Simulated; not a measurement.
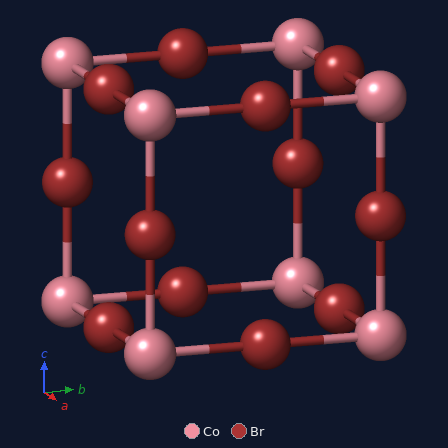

System: CoBr₃, space group Pm-3m (No. 221) (cell built by us, not taken from a database). The picture shows the cell.

Starting cell:
```yaml
crystal:
  lattice:
    - [5.11879, 0.00000, 0.00000]
    - [0.00000, 5.11879, 0.00000]
    - [0.00000, 0.00000, 5.11879]
  atoms:
    - { symbol: Co, position: [0.00000, 0.00000, 0.00000] }
    - { symbol: Br, position: [0.50000, 0.00000, 0.00000] }
    - { symbol: Br, position: [0.00000, 0.00000, 0.50000] }
    - { symbol: Br, position: [0.00000, 0.50000, 0.00000] }
```

Computed with an electronic-structure code: plane-wave density functional theory, PAW datasets, Gaussian smearing 0.05 eV: several starts of the open shells under a Hubbard U at the geometry and magnetic order given; energies are counted from the lowest state found. Level: PBE, collinear spin. Hubbard U_eff: Co 3.3 eV.

PAW set soft_2; wave cutoff 420 eV; k mesh of first row 4×4×4.

Key: 1 = carried from the relaxation (signs u) 2.8 μB; 2 = from atoms, symmetry kept, no search for lower states (signs u) 2.8 μB.

Predict the energy relative to the first start of each start.

Among these starts the lowest is no. 1; no. 2 is 154 meV/atom higher.

```
start  energy relative to the first start (meV/atom)  largest moment (μB)  pressure (GPa)
no. 1                                              0                2.559            0.26
no. 2                                            154                1.374           -1.93
```

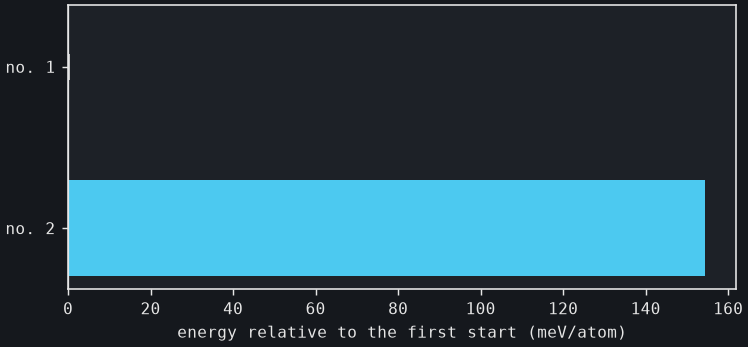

Cost: of two of the runs behind this (PBE+U single point; inputs of 4 atoms), the shorter took 7.3 s of wall time and the longer 7.6 s, on 2 threads of Arm Neoverse V2. Launch command: `dft run input.yaml --threads 2 --pin off --max-ram 2662MiB --backend cpu --events-out ev --progress --plain --runs-dir out`. The hosts were shared, so the times are rough. The program was a development build.
